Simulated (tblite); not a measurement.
# Geometry relaxation of C$_{5}$H$_{5}$Br$_{2}$FO (part 1 of 2)

C$_{5}$H$_{5}$Br$_{2}$FO, computed with GFN2-xTB geometry optimisation, gas phase (tblite 0.8.0).

It belongs to a series of runs on one base structure; here: H on C replaced by Br.

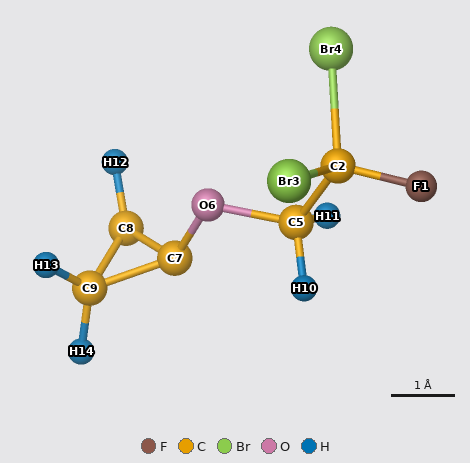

The input geometry (ball-and-stick view, seen at a tilt; atoms are numbered from 1 in the order of the input).

## The input
```
{"job": {"kind": "relax", "xc": "GFN2-xTB", "basis": "xTB"}, "charge": 0, "multiplicity": 1}
F      3.238800     1.109700     0.343600
C      2.337500     0.082200     0.277800
Br     2.932800    -1.145200    -1.123500
Br     2.322300    -0.793200     2.026600
C      0.961800     0.650800    -0.028700
O     -0.043800    -0.370400    -0.118000
C     -1.244500     0.215500    -0.399700
C     -2.327300    -0.106700     0.307900
C     -2.355600    -0.369700    -1.101400
H      1.007100     1.193300    -0.986600
H      0.682400     1.380600     0.735900
H     -2.307600    -0.757400     1.171800
H     -2.262500    -1.389900    -1.415000
H     -2.942100     0.300000    -1.717900
```

The first line tells a small driver script what to run in tblite; the rest is the geometry in Å.

Hardware: 1 CPU thread, shared host.

Run as:
```bash
OMP_NUM_THREADS=1 python <driver script> task.json out
```

## Output
```
step      E/eV     max force
  0    -817.25389    3.561
  1    -817.48994    2.734
  2    -817.66829    1.544
  3    -817.88227    1.743
  4    -818.10828    1.674
  5    -818.27993    1.542
  6    -818.45977    1.469
  7    -818.61382    1.044
  8    -818.71004    0.864
  9    -818.78559    0.742
 10    -818.83622    0.448
 11    -818.85795    0.356
 12    -818.87316    0.316
 13    -818.88075    0.322
 14    -818.88805    0.273
 15    -818.89358    0.196
 16    -818.89944    0.191
 17    -818.90324    0.199
 18    -818.90897    0.181
 19    -818.91493    0.252
 20    -818.92222    0.252
 21    -818.92862    0.243
 22    -818.93367    0.200
 23    -818.93817    0.193
 24    -818.94356    0.236
 25    -818.94990    0.229
 26    -818.95604    0.220
 27    -818.96106    0.162
 28    -818.96531    0.199
 29    -818.96942    0.174
 30    -818.97329    0.151
 31    -818.97647    0.138
 32    -818.97905    0.153
 33    -818.98173    0.199
 34    -818.98454    0.177
 35    -818.98768    0.202
 36    -818.99066    0.170
 37    -818.99353    0.133
 38    -818.99675    0.181
 39    -818.99983    0.152
 40    -819.00194    0.116
 41    -819.00350    0.110
 42    -819.00502    0.117
 43    -819.00672    0.105
 44    -819.00846    0.119
 45    -819.01036    0.128
 46    -819.01272    0.136
 47    -819.01572    0.178
 48    -819.01904    0.157
 49    -819.02244    0.167
 50    -819.02606    0.203
 51    -819.03160    0.222
 52    -819.04092    0.371
 53    -819.05945    0.461
 54    -819.08789    0.502
 55    -819.11858    0.390
 56    -819.12761    0.319
 57    -819.11248    0.837
 58    -819.14684    0.240
 59    -819.15338    0.213
 60    -819.16541    0.392
 61    -819.17577    0.215
 62    -819.18086    0.155
 63    -819.18514    0.159
 64    -819.18787    0.193
 65    -819.18993    0.181
 66    -819.19273    0.087
 67    -819.19346    0.101
 68    -819.19445    0.108
 69    -819.19588    0.096
 70    -819.19688    0.096
 71    -819.19821    0.112
 72    -819.19937    0.122
 73    -819.20040    0.093
 74    -819.20114    0.088
 75    -819.20182    0.076
 76    -819.20271    0.086
 77    -819.20425    0.109
 78    -819.20667    0.108
 79    -819.20833    0.125
 80    -819.20958    0.114
 81    -819.21080    0.088
 82    -819.21167    0.080
 83    -819.21270    0.082
 84    -819.21350    0.096
 85    -819.21468    0.094
 86    -819.21595    0.091
 87    -819.21735    0.102
 88    -819.21863    0.123
 89    -819.22000    0.126
 90    -819.22178    0.106
 91    -819.22399    0.097
 92    -819.22556    0.099
 93    -819.22675    0.106
 94    -819.22777    0.099
 95    -819.22914    0.090
 96    -819.23097    0.137
 97    -819.23308    0.152
 98    -819.23503    0.128
 99    -819.23654    0.098
100    -819.23758    0.083
101    -819.23840    0.099
102    -819.23910    0.072
103    -819.23952    0.058
104    -819.23974    0.041
105    -819.23988    0.043
106    -819.23995    0.020
107    -819.24000    0.014
108    -819.24003    0.010
109    -819.24004    0.008
```

## Trajectory as extended XYZ (Å, eV, eV/Å), 34 of the 110 frames kept, from step=0 to step=109
```
14
Properties=species:S:1:pos:R:3:forces:R:3 step=0 energy=-817.25389
F     3.2388    1.1097    0.3436   -0.4520  -0.5770  -0.0540
C     2.3375    0.0822    0.2778    0.0590   0.4070   0.1050
Br    2.9328   -1.1452   -1.1235   -0.0810   0.0930   0.2240
Br    2.3223   -0.7932    2.0266    0.0560  -0.0270  -0.2010
C     0.9618    0.6508   -0.0287   -0.1090  -0.3930  -0.6090
O    -0.0438   -0.3704   -0.1180    2.3180   1.6980  -0.0200
C    -1.2445    0.2155   -0.3997    1.2920  -0.7300   1.1210
C    -2.3273   -0.1067    0.3079   -0.1550  -0.8580   3.0690
C    -2.3556   -0.3697   -1.1014   -1.7660   0.2810  -3.0790
H     1.0071    1.1933   -0.9866    0.1440  -0.0080  -0.0610
H     0.6824    1.3806    0.7359    0.0710   0.0130   0.2950
H    -2.3076   -0.7574    1.1718   -0.9700   0.8410   0.1010
H    -2.2625   -1.3899   -1.4150   -0.3130  -0.4980  -0.5330
H    -2.9421    0.3000   -1.7179   -0.0960  -0.2410  -0.3590
14
Properties=species:S:1:pos:R:3:forces:R:3 step=3 energy=-817.88227
F     3.2221    1.0862    0.3416    0.4720   0.3110   0.0690
C     2.3345    0.0962    0.2810    0.0000  -0.1770  -0.0680
Br    2.9277   -1.1413   -1.1094   -0.0690  -0.0410   0.0670
Br    2.3247   -0.7961    2.0140   -0.0590  -0.0580  -0.0680
C     0.9849    0.6782   -0.0478    0.3270   0.8580   0.1120
O     0.0552   -0.3056   -0.1311   -0.5790  -0.6350  -0.3850
C    -1.2354    0.1182   -0.3319    1.4320  -0.8720  -0.4780
C    -2.3070   -0.1363    0.3525   -0.9800  -1.0390   0.8630
C    -2.3804   -0.3572   -1.1503   -0.0180   0.0020  -0.0440
H     1.0239    1.2031   -1.0004    0.4080   0.5230  -0.3550
H     0.6949    1.3802    0.7482    0.2520   0.3150   0.1050
H    -2.3824   -0.7315    1.2299   -1.0130   0.5370   0.4280
H    -2.2901   -1.4086   -1.4565   -0.4200   0.4920  -0.3340
H    -2.9732    0.3140   -1.7668    0.2470  -0.2150   0.0860
14
Properties=species:S:1:pos:R:3:forces:R:3 step=7 energy=-818.61382
F     3.2997    1.0950    0.3564    0.0850  -0.1390   0.0150
C     2.3597    0.1321    0.2700    0.1290   0.4000  -0.0330
Br    2.9037   -1.1444   -1.0827   -0.0330   0.0440  -0.0930
Br    2.3088   -0.8079    1.9823   -0.1320   0.1270  -0.0700
C     1.0237    0.7856   -0.0761   -0.0940  -0.5340  -0.0830
O     0.1483   -0.3155   -0.2171    0.3240   0.2340  -0.0970
C    -1.1905   -0.1863   -0.2566   -0.4360   0.3510   0.1730
C    -2.3039   -0.3267    0.4064    0.3800  -0.3180  -0.1520
C    -2.3842   -0.3713   -1.1391   -0.1360  -0.3130   0.2520
H     1.1269    1.3225   -1.0509   -0.0560   0.0080   0.6280
H     0.7549    1.4515    0.7712   -0.0910  -0.0720  -0.5070
H    -2.6823   -0.6027    1.3783   -0.2750   0.3700  -0.6360
H    -2.4217   -1.3502   -1.5825   -0.2810  -0.5020  -0.1670
H    -2.9436    0.3179   -1.7869    0.6150   0.3440   0.7700
14
Properties=species:S:1:pos:R:3:forces:R:3 step=10 energy=-818.83622
F     3.3497    1.0976    0.3638   -0.2020  -0.0400  -0.0850
C     2.3852    0.1714    0.2620   -0.0950  -0.3560   0.0760
Br    2.8931   -1.1396   -1.0900    0.0460   0.1280  -0.0600
Br    2.2850   -0.7939    1.9666   -0.0340   0.1310  -0.0140
C     1.0245    0.7676   -0.0855    0.3280   0.2870   0.1030
O     0.1669   -0.3260   -0.2592    0.0650   0.1320  -0.0410
C    -1.1857   -0.2275   -0.2429    0.3000  -0.1800   0.0740
C    -2.2857   -0.4308    0.4140   -0.0360   0.2120  -0.0340
C    -2.3922   -0.4358   -1.1031    0.1710  -0.0410  -0.2040
H     1.1532    1.3684   -1.0004   -0.1350  -0.0870  -0.1550
H     0.7566    1.4704    0.7202   -0.2980  -0.2170   0.0480
H    -2.8085   -0.5131    1.3356   -0.0810   0.0230  -0.0820
H    -2.4978   -1.3720   -1.6302   -0.0700  -0.3020   0.0890
H    -2.8450    0.3628   -1.6781    0.0420   0.3110   0.2850
14
Properties=species:S:1:pos:R:3:forces:R:3 step=13 energy=-818.88075
F     3.3404    1.0915    0.3576    0.0270  -0.0120   0.0010
C     2.3835    0.1540    0.2667   -0.0200   0.1300  -0.0410
Br    2.8958   -1.1269   -1.0988    0.0340   0.0110  -0.0750
Br    2.2764   -0.7797    1.9646   -0.0270  -0.0100   0.1050
C     1.0435    0.7800   -0.0826   -0.2760  -0.0940  -0.0690
O     0.1846   -0.3157   -0.2717   -0.0350  -0.1860  -0.0570
C    -1.1666   -0.2531   -0.2337    0.1360  -0.0970  -0.1830
C    -2.2787   -0.4294    0.4078   -0.1920   0.0670   0.2290
C    -2.3751   -0.4510   -1.1112    0.1370   0.0300   0.0670
H     1.1473    1.3700   -1.0051    0.0370   0.0140  -0.0890
H     0.7274    1.4556    0.7191   -0.1000  -0.0150   0.1620
H    -2.8409   -0.4923    1.3176    0.1610   0.0420  -0.2760
H    -2.5191   -1.4011   -1.6281    0.0090   0.2240   0.1730
H    -2.8193    0.3974   -1.6292    0.1080  -0.1040   0.0530
14
Properties=species:S:1:pos:R:3:forces:R:3 step=17 energy=-818.90324
F     3.3388    1.0898    0.3551   -0.0460   0.0620   0.0060
C     2.3745    0.1643    0.2627    0.0020  -0.0400   0.0250
Br    2.9008   -1.1169   -1.1124   -0.0280   0.0650   0.0350
Br    2.2680   -0.7726    1.9764   -0.0160   0.0430  -0.0580
C     1.0223    0.7755   -0.0878    0.1220  -0.0370   0.0400
O     0.1955   -0.3407   -0.2884    0.0160  -0.0460  -0.0440
C    -1.1508   -0.2823   -0.2381    0.0950  -0.0190   0.0390
C    -2.2661   -0.4169    0.4097    0.0540   0.0030   0.0420
C    -2.3566   -0.4478   -1.1054   -0.0600   0.0340   0.0520
H     1.1446    1.3696   -1.0125   -0.1160  -0.0340   0.0990
H     0.6975    1.4380    0.7326   -0.0740  -0.1410  -0.1190
H    -2.8480   -0.4752    1.2948    0.0530   0.0480   0.0680
H    -2.5300   -1.3903   -1.6069   -0.0380  -0.0280  -0.0200
H    -2.7911    0.4052   -1.6070    0.0360   0.0890  -0.1660
14
Properties=species:S:1:pos:R:3:forces:R:3 step=20 energy=-818.92222
F     3.3262    1.1014    0.3544   -0.0320   0.1340   0.0350
C     2.3659    0.1740    0.2626    0.1740  -0.1300   0.0650
Br    2.9017   -1.0912   -1.1223    0.0080   0.0020   0.0490
Br    2.2547   -0.7562    1.9806    0.0280  -0.0010  -0.0610
C     1.0120    0.7543   -0.0897    0.0100  -0.0940  -0.0080
O     0.2205   -0.3828   -0.3188   -0.0320  -0.0340  -0.0140
C    -1.1202   -0.3233   -0.2358   -0.1200   0.0350  -0.1390
C    -2.2344   -0.3982    0.4205   -0.1010  -0.0130  -0.0470
C    -2.3469   -0.4336   -1.0912    0.0660  -0.0230  -0.1000
H     1.1161    1.3617   -1.0009   -0.0670   0.0630  -0.0470
H     0.6430    1.3852    0.7280   -0.0690  -0.0110   0.0370
H    -2.8421   -0.4427    1.2856    0.0960   0.0720   0.2220
H    -2.5512   -1.3778   -1.5820   -0.0680   0.0370  -0.0120
H    -2.7461    0.4288   -1.6181    0.1070  -0.0360   0.0180
14
Properties=species:S:1:pos:R:3:forces:R:3 step=23 energy=-818.93817
F     3.3079    1.1286    0.3595   -0.0420   0.0100   0.0330
C     2.3735    0.1707    0.2686   -0.1110   0.1460  -0.0590
Br    2.9062   -1.0740   -1.1216    0.1280  -0.0730   0.0050
Br    2.2526   -0.7473    1.9777    0.0910  -0.0790   0.0510
C     1.0050    0.7246   -0.0901   -0.0980   0.0440  -0.0260
O     0.2288   -0.4200   -0.3385   -0.0310   0.0270   0.0020
C    -1.1121   -0.3363   -0.2496   -0.0470  -0.0510   0.0430
C    -2.2210   -0.3767    0.4222   -0.0250   0.0200  -0.0430
C    -2.3393   -0.4202   -1.0930   -0.0290  -0.0640  -0.0600
H     1.0808    1.3547   -0.9917    0.0490  -0.0220  -0.0090
H     0.5967    1.3366    0.7254    0.0440  -0.0330   0.0700
H    -2.8035   -0.4163    1.3102    0.1360   0.1040   0.0280
H    -2.5688   -1.3649   -1.5642   -0.1030  -0.0590  -0.0970
H    -2.7074    0.4400   -1.6419    0.0390   0.0300   0.0600
14
Properties=species:S:1:pos:R:3:forces:R:3 step=26 energy=-818.95604
F     3.2815    1.1629    0.3714   -0.1240  -0.0450  -0.0330
C     2.3678    0.1875    0.2667   -0.1170  -0.0660   0.0050
Br    2.9351   -1.0659   -1.1179    0.1000   0.0700   0.0750
Br    2.2667   -0.7502    1.9799    0.0810  -0.0030  -0.0360
C     0.9820    0.7015   -0.0950    0.0490   0.0560   0.0650
O     0.2325   -0.4556   -0.3648   -0.0400   0.0780  -0.0010
C    -1.1095   -0.3723   -0.2607    0.0750  -0.1210   0.0220
C    -2.2147   -0.3599    0.4180    0.0890   0.0060   0.0070
C    -2.3340   -0.4238   -1.1038   -0.1380  -0.0210   0.1540
H     1.0536    1.3505   -0.9856   -0.0020  -0.0500   0.0470
H     0.5527    1.2811    0.7360    0.0710  -0.0060  -0.0220
H    -2.7485   -0.3566    1.3416    0.0780   0.0840  -0.1880
H    -2.6171   -1.3595   -1.5674   -0.0430   0.0230  -0.0520
H    -2.6487    0.4598   -1.6456   -0.0810  -0.0040  -0.0430
14
Properties=species:S:1:pos:R:3:forces:R:3 step=30 energy=-818.97329
F     3.2292    1.1941    0.3765   -0.0160   0.0540   0.0040
C     2.3491    0.1890    0.2698    0.0850  -0.0230   0.0370
Br    2.9839   -1.0375   -1.1014    0.0440   0.0290  -0.0090
Br    2.2939   -0.7519    1.9769    0.0240  -0.0290   0.0370
C     0.9606    0.6769   -0.0919   -0.0210  -0.1050  -0.0130
O     0.2414   -0.4899   -0.4017    0.0360  -0.0720  -0.0670
C    -1.0954   -0.4392   -0.2780   -0.0460   0.0800  -0.1100
C    -2.1840   -0.3410    0.4159    0.0100  -0.0230   0.0150
C    -2.3462   -0.4252   -1.0940    0.0700   0.0200  -0.1320
H     1.0225    1.3403   -0.9704    0.0150   0.0170   0.0420
H     0.5117    1.2225    0.7478    0.0240   0.0520   0.0160
H    -2.6882   -0.2713    1.3456   -0.0720   0.0500   0.0230
H    -2.6798   -1.3400   -1.5691   -0.0490   0.0220   0.0980
H    -2.5996    0.4727   -1.6532   -0.1030  -0.0720   0.0600
14
Properties=species:S:1:pos:R:3:forces:R:3 step=33 energy=-818.98173
F     3.1923    1.2208    0.3802    0.0320   0.0320   0.0560
C     2.3482    0.1833    0.2776   -0.0230   0.0920  -0.0310
Br    3.0225   -1.0154   -1.0908    0.0490  -0.0180  -0.0560
Br    2.3174   -0.7581    1.9799    0.0270  -0.0330   0.0730
C     0.9494    0.6467   -0.0880    0.0490   0.0350  -0.0050
O     0.2443   -0.5177   -0.4301   -0.0040  -0.0080  -0.0330
C    -1.0932   -0.4578   -0.3055    0.1500   0.0220   0.0420
C    -2.1632   -0.3304    0.4113   -0.0770   0.0290  -0.0220
C    -2.3490   -0.4247   -1.0993   -0.0260  -0.0100   0.0310
H     1.0049    1.3324   -0.9506    0.0650  -0.0250   0.0020
H     0.4957    1.1940    0.7525    0.0060  -0.1170  -0.0030
H    -2.6543   -0.2161    1.3445   -0.0460   0.0180  -0.0070
H    -2.7217   -1.3281   -1.5558   -0.0610  -0.1340   0.0270
H    -2.5938    0.4706   -1.6532   -0.1410   0.1180  -0.0750
14
Properties=species:S:1:pos:R:3:forces:R:3 step=36 energy=-818.99066
F     3.1722    1.2382    0.3890    0.0650   0.0000   0.0730
C     2.3511    0.1835    0.2824    0.0800  -0.0390   0.0140
Br    3.0555   -1.0037   -1.0906    0.0100   0.0380   0.0120
Br    2.3401   -0.7696    1.9934    0.0180   0.0460  -0.0600
C     0.9519    0.6306   -0.0851    0.0420   0.0190  -0.0200
O     0.2459   -0.5266   -0.4472   -0.0190   0.0370  -0.0110
C    -1.0899   -0.4491   -0.3209   -0.0350  -0.0320  -0.0400
C    -2.1571   -0.3183    0.4006   -0.0520   0.0630  -0.0140
C    -2.3553   -0.4232   -1.1081   -0.1340   0.0030   0.1050
H     1.0098    1.3229   -0.9392    0.0740   0.0390  -0.0590
H     0.4994    1.1723    0.7574   -0.0570  -0.1120   0.0380
H    -2.6430   -0.1902    1.3360   -0.0210   0.0100  -0.0300
H    -2.7464   -1.3373   -1.5346    0.0240  -0.0210   0.0000
H    -2.6350    0.4701   -1.6600    0.0060  -0.0530  -0.0080
14
Properties=species:S:1:pos:R:3:forces:R:3 step=40 energy=-819.00194
F     3.1497    1.2676    0.4211    0.0280  -0.0870   0.0070
C     2.3680    0.1813    0.2925   -0.0610  -0.0030  -0.0040
Br    3.1170   -0.9711   -1.0835    0.0230   0.0430  -0.0010
Br    2.3826   -0.7761    1.9967   -0.0050   0.0080  -0.0270
C     0.9585    0.6032   -0.0860   -0.0430  -0.0150  -0.0070
O     0.2423   -0.5384   -0.4882   -0.0410   0.0460  -0.0910
C    -1.0969   -0.4547   -0.3531   -0.0290   0.0510   0.0130
C    -2.1491   -0.2878    0.3862    0.0130   0.0350   0.0550
C    -2.3931   -0.4270   -1.1035    0.0920  -0.0340  -0.0610
H     1.0280    1.3173   -0.9252    0.0230   0.0090   0.0630
H     0.4846    1.1028    0.7705   -0.0070   0.0110  -0.0150
H    -2.6214   -0.1263    1.3214   -0.0180   0.0190   0.0540
H    -2.7944   -1.3484   -1.5056   -0.0010  -0.0020   0.0220
H    -2.6764    0.4570   -1.6704    0.0260  -0.0810  -0.0070
14
Properties=species:S:1:pos:R:3:forces:R:3 step=43 energy=-819.00672
F     3.1515    1.2624    0.4343   -0.0370  -0.0110  -0.0210
C     2.3688    0.1774    0.2956   -0.0330  -0.0390  -0.0140
Br    3.1384   -0.9540   -1.0832    0.0130  -0.0140  -0.0420
Br    2.3939   -0.7764    1.9930   -0.0280  -0.0730   0.0530
C     0.9579    0.5943   -0.0873    0.0140   0.0540   0.0290
O     0.2338   -0.5319   -0.5154    0.0020   0.0470  -0.0610
C    -1.1031   -0.4451   -0.3615    0.0830   0.0040   0.0650
C    -2.1479   -0.2721    0.3875   -0.0110   0.0000  -0.0440
C    -2.3963   -0.4345   -1.1049   -0.0290  -0.0180   0.0890
H     1.0418    1.3202   -0.9131   -0.0110   0.0500   0.0200
H     0.4786    1.0823    0.7725   -0.0090   0.0250  -0.0080
H    -2.6230   -0.1063    1.3218    0.0300   0.0250   0.0100
H    -2.8060   -1.3565   -1.4918    0.0130  -0.0810   0.0130
H    -2.6889    0.4397   -1.6746    0.0060   0.0300  -0.0890
14
Properties=species:S:1:pos:R:3:forces:R:3 step=46 energy=-819.01272
F     3.1456    1.2492    0.4481   -0.0340   0.0600   0.0040
C     2.3648    0.1633    0.2984    0.0980  -0.0040   0.0160
Br    3.1690   -0.9363   -1.0880   -0.0590  -0.0560  -0.0360
Br    2.4058   -0.7930    1.9961   -0.0690  -0.0990   0.0220
C     0.9596    0.5935   -0.0857    0.0190   0.0000  -0.0330
O     0.2223   -0.5055   -0.5581    0.0250   0.0240   0.0150
C    -1.1069   -0.4267   -0.3639   -0.0480  -0.0430  -0.1200
C    -2.1506   -0.2472    0.3851   -0.0130  -0.0130   0.0430
C    -2.4075   -0.4458   -1.0998   -0.0710   0.0100  -0.0240
H     1.0612    1.3335   -0.8950   -0.0020   0.1100   0.0110
H     0.4750    1.0658    0.7774   -0.0140   0.0420   0.0320
H    -2.6149   -0.0816    1.3268    0.0450   0.0470  -0.0550
H    -2.8114   -1.3808   -1.4702    0.0680  -0.0140   0.0830
H    -2.7127    0.4111   -1.6984    0.0550  -0.0640   0.0440
14
Properties=species:S:1:pos:R:3:forces:R:3 step=50 energy=-819.02606
F     3.1480    1.2234    0.4739    0.0340  -0.0200   0.0780
C     2.3718    0.1373    0.3015   -0.1070   0.0870  -0.0140
Br    3.1910   -0.9295   -1.1107   -0.1370  -0.0190   0.0740
Br    2.3939   -0.8545    1.9995   -0.0660   0.0140  -0.1910
C     0.9719    0.6127   -0.0876   -0.0200   0.0560   0.0140
O     0.1997   -0.4283   -0.6319    0.0250   0.0420   0.0450
C    -1.1225   -0.3913   -0.3829    0.0530   0.0090   0.0230
C    -2.1586   -0.2221    0.3835    0.1240   0.0100  -0.0730
C    -2.4351   -0.4814   -1.0872    0.1280  -0.0520  -0.0130
H     1.1117    1.3992   -0.8525    0.0090  -0.0610   0.0390
H     0.4840    1.0723    0.7842    0.0450  -0.0790   0.0140
H    -2.6178   -0.0336    1.3219    0.0550   0.0560  -0.0160
H    -2.7931   -1.4471   -1.4175   -0.0300  -0.0260   0.0260
H    -2.7455    0.3424   -1.7213   -0.1120  -0.0180  -0.0060
14
Properties=species:S:1:pos:R:3:forces:R:3 step=53 energy=-819.05945
F     3.1987    1.1460    0.5433   -0.1430  -0.2640  -0.0050
C     2.3577    0.1162    0.2986   -0.0520   0.0280  -0.0250
Br    3.1180   -0.9484   -1.1558   -0.1060   0.0880   0.1110
Br    2.2872   -0.9794    1.9368   -0.0460   0.1010  -0.1990
C     0.9915    0.6907   -0.0925    0.0460   0.0960   0.1160
O     0.1732   -0.2474   -0.7487    0.2220   0.1300   0.0460
C    -1.1263   -0.3061   -0.4199    0.2530   0.1410   0.2100
C    -2.1425   -0.1704    0.3820   -0.0210  -0.0020  -0.4510
C    -2.4301   -0.5628   -1.0751    0.0590  -0.1270   0.4390
H     1.2164    1.5415   -0.7651   -0.1290  -0.1860  -0.0420
H     0.5079    1.0955    0.8038   -0.0550  -0.0280   0.0740
H    -2.6307    0.0354    1.3040    0.2200   0.0550  -0.0810
H    -2.7000   -1.5916   -1.2784   -0.0940   0.0890  -0.1840
H    -2.8217    0.1804   -1.7601   -0.1540  -0.1200  -0.0100
```

The GFN2-xTB geometry optimisation behind this (14 atoms in its input) took 1.6 s of wall time on one thread of Arm Neoverse N1, with a peak memory of 0.18 GiB. The machine was shared with other jobs, which can slow a run.
